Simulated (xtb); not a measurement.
# GFN0-xTB run of C3H10OSi (SMILES CO[SiH](C)C)

What is the energy change on altering one bond length of C3H10OSi at GFN0-xTB? 

The calculation is run with xtb 6.7.1.

9 further runs of the same task are left out: 9 set aside as unsound or not needed.

**1. The molecule**

The species is C3H10OSi (15 atoms), meant as a singlet with charge 0. As SMILES, `CO[SiH](C)C`. Geometry: relaxed at PBE0-D4/def2-TZVP. This is one conformer, not always the lowest.

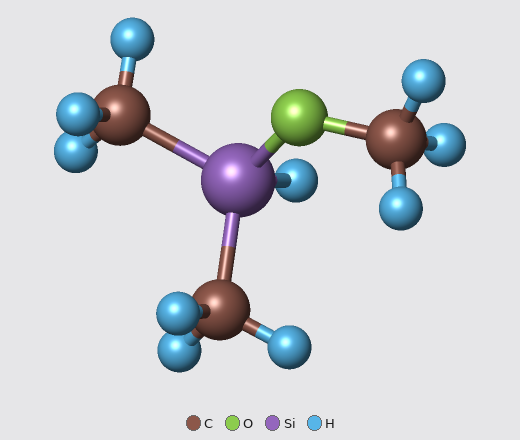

The structure, seen from a chosen angle (carbon brown, oxygen green, silicon purple, hydrogen blue).

**2. Energy and forces at GFN0-xTB**

Input file struc.tmol:

```
$coord
     -1.914670509471      0.052534386265      3.916457393287  c
      0.247176177101     -0.367740703852      2.435290056805  o
      0.135115417911     -0.777055382446     -0.654412156958  si
      3.401318051714     -1.583779465049     -1.657667756522  c
     -1.069396013926      2.109501272920     -2.286379638185  c
     -3.374672913357     -1.378366235302      3.568369841131  h
     -1.375531646115     -0.044786509154      5.905961057293  h
     -2.735000620171      1.921662496132      3.559110183120  h
     -1.637258714376     -2.908288505799     -1.211692391110  h
      4.699370926719     -0.034959933306     -1.232101433256  h
      3.475206343187     -1.944339209627     -3.690257176169  h
      4.073304661631     -3.272249757402     -0.679734487028  h
      0.154201651769      3.733909849648     -1.923930167481  h
     -1.140827661437      1.805633312080     -4.329551524130  h
     -2.978964262860      2.592137325149     -1.664281797958  h
$end
```

Launch:

```sh
$ xtb struc.tmol --grad --json --gfn 0 > run.log 2> xtb.err
```

Log:

```text
* xtb version 6.7.1
[...]
          :  # basis functions                  46          :
[...]
          :  # electrons                        32          :
[...]
 Zeroth order Hamiltonian       ...        0 min,  0.001 sec ( 10.276%)
[...]
         ::                     SUMMARY                     ::
         :::::::::::::::::::::::::::::::::::::::::::::::::::::
         :: total energy             -16.985124874485 Eh    ::
         :: gradient norm              0.036329253044 Eh/a0 ::
         :: HOMO-LUMO gap              5.906601863940 eV    ::
         ::.................................................::
         :: H0 energy                -17.096610174407 Eh    ::
         :: repulsion energy           0.224448417298 Eh    ::
         :: electrostat energy        -0.096627899113 Eh    ::
         :: -> Gsolv                   0.000000000000 Eh    ::
         ::    -> Gsasa                0.000000000000 Eh    ::
         ::    -> Gshift               0.000000000000 Eh    ::
         :: dispersion energy         -0.003903905400 Eh    ::
         :: short-range corr.         -0.012431312864 Eh    ::
         :: add. restraining           0.000000000000 Eh    ::
         :: total charge               0.000000000000 e     ::
         :::::::::::::::::::::::::::::::::::::::::::::::::::::
[...]
        16        2.0000           -0.4194513             -11.4139 (HOMO)
        17                         -0.2023877              -5.5072 (LUMO)
[...]
     #   Z          covCN         q      C6AA      α(0)
     1   6 c        3.703    -0.011    23.401     6.997
     2   8 o        1.619    -0.506    22.865     6.467
     3  14 si       3.517     0.694   133.160    21.511
     4   6 c        3.653    -0.669    42.482     9.463
     5   6 c        3.651    -0.681    42.980     9.519
     6   1 h        0.924     0.051     2.310     2.377
     7   1 h        0.924     0.079     1.989     2.205
     8   1 h        0.924     0.057     2.230     2.336
     9   1 h        0.908    -0.094     5.368     3.624
    10   1 h        0.924     0.191     1.148     1.675
    11   1 h        0.924     0.167     1.284     1.772
    12   1 h        0.924     0.188     1.161     1.685
    13   1 h        0.924     0.188     1.159     1.684
    14   1 h        0.924     0.169     1.268     1.761
[...]
     #   Z sym  total        # sym  WBO       # sym  WBO       # sym  WBO
 ---------------------------------------------------------------------------
     1   6 c    3.947 --     2 o    0.986     7 h    0.978     8 h    0.977
                             6 h    0.976
     2   8 o    2.182 --     3 si   1.093     1 c    0.986
     3  14 si   4.158 --     2 o    1.093     4 c    0.988     5 c    0.978
                             9 h    0.881
     4   6 c    3.902 --     3 si   0.988    11 h    0.955    12 h    0.954
                            10 h    0.953
     5   6 c    3.897 --     3 si   0.978    14 h    0.957    15 h    0.956
                            13 h    0.954
     6   1 h    0.990 --     1 c    0.976
     7   1 h    1.005 --     1 c    0.978
     8   1 h    0.993 --     1 c    0.977
     9   1 h    0.923 --     3 si   0.881
[...]
          | TOTAL ENERGY              -16.985124874485 Eh   |
          | GRADIENT NORM               0.036329253044 Eh/α |
          | HOMO-LUMO GAP               5.906601863940 eV   |
           -------------------------------------------------
[...]
```

Standard error:

```text
normal termination of xtb
```

It took 0.055 s on 1 thread of Intel Xeon Platinum 8559C (Emerald Rapids), shared host.

**3. The distorted shape, same level**

Input file mol.xyz:

```xyz
15
start
C     -0.71008    -0.04881     1.97375
O      0.43392    -0.27121     1.18995
Si     0.37462    -0.48781    -0.44505
C      2.10302    -0.91471    -0.97595
C     -0.26278     1.03969    -1.30865
H     -1.48268    -0.80601     1.78955
H     -0.42478    -0.10031     3.02655
H     -1.14418     0.94029     1.78465
H     -0.56328    -1.61561    -0.73995
H      2.78992    -0.09511    -0.75075
H      2.14212    -1.10551    -2.05155
H      2.45862    -1.80821    -0.45845
H      0.38472     1.89929    -1.11685
H     -0.30058     0.87889    -2.38985
H     -1.57640     1.37170    -0.88070
```

Launch:

```sh
$ xtb mol.xyz --gfn 0 --json --grad --parallel 1 > run.log
```

Log, cut to the lines that bear on the results:

```text
* xtb version 6.7.1
[...]
          :  # basis functions                  46          :
[...]
          :  # electrons                        32          :
[...]
 Zeroth order Hamiltonian       ...        0 min,  0.001 sec (  9.321%)
[...]
         ::                     SUMMARY                     ::
         :::::::::::::::::::::::::::::::::::::::::::::::::::::
         :: total energy             -16.952539674262 Eh    ::
         :: gradient norm              0.095553194717 Eh/a0 ::
         :: HOMO-LUMO gap              5.690686020264 eV    ::
         ::.................................................::
         :: H0 energy                -17.045506151752 Eh    ::
         :: repulsion energy           0.207229041434 Eh    ::
         :: electrostat energy        -0.097738220211 Eh    ::
         :: -> Gsolv                   0.000000000000 Eh    ::
         ::    -> Gsasa                0.000000000000 Eh    ::
         ::    -> Gshift               0.000000000000 Eh    ::
         :: dispersion energy         -0.004093030868 Eh    ::
         :: short-range corr.         -0.012431312864 Eh    ::
         :: add. restraining           0.000000000000 Eh    ::
         :: total charge              -0.000000000000 e     ::
         :::::::::::::::::::::::::::::::::::::::::::::::::::::
[...]
        16        2.0000           -0.4194739             -11.4145 (HOMO)
        17                         -0.2103450              -5.7238 (LUMO)
[...]
          | TOTAL ENERGY              -16.952539674262 Eh   |
          | GRADIENT NORM               0.095553194717 Eh/α |
          | HOMO-LUMO GAP               5.690686020264 eV   |
           -------------------------------------------------
[...]
```

Standard error:

```text
normal termination of xtb
```

Run time: 0.056 s. Hardware: 1 thread of Intel Xeon Platinum 8559C (Emerald Rapids), shared host.

**4. Outcome**

At GFN0-xTB:

| quantity | value |
| --- | --- |
| first shape: total energy | -16.98512 Eh |
| first shape: dipole moment | 0.92 D |
| first shape: HOMO energy | -11.41 eV |
| first shape: LUMO energy | -5.51 eV |
| first shape: HOMO–LUMO gap | 5.91 eV |
| first shape: dispersion energy | -10.25 kJ/mol |
| first shape: largest force on an atom | 1.154 eV/Å |
| first shape: mean polarisability (D4 model) | 74.8 bohr³ |
| distorted shape: total energy | -16.95254 Eh |
| distorted shape: dipole moment | 0.86 D |
| distorted shape: HOMO energy | -11.41 eV |
| distorted shape: LUMO energy | -5.72 eV |
| distorted shape: HOMO–LUMO gap | 5.69 eV |
| distorted shape: dispersion energy | -10.75 kJ/mol |
| distorted shape: largest force on an atom | 3.622 eV/Å |
| distorted shape: mean polarisability (D4 model) | 77.9 bohr³ |
| energy change with the C5–H15 bond stretched from 1.093 to 1.421 Å | 0.887 eV |

In words: With the C5–H15 bond stretched from 1.093 to 1.421 Å the energy rises by 0.89 eV (85.6 kJ/mol). The first shape isn't relaxed at this level, so the change isn't measured from a minimum. The largest force (first shape) is 1.15 eV/Å: the shape isn't a stationary point for this species at this level.
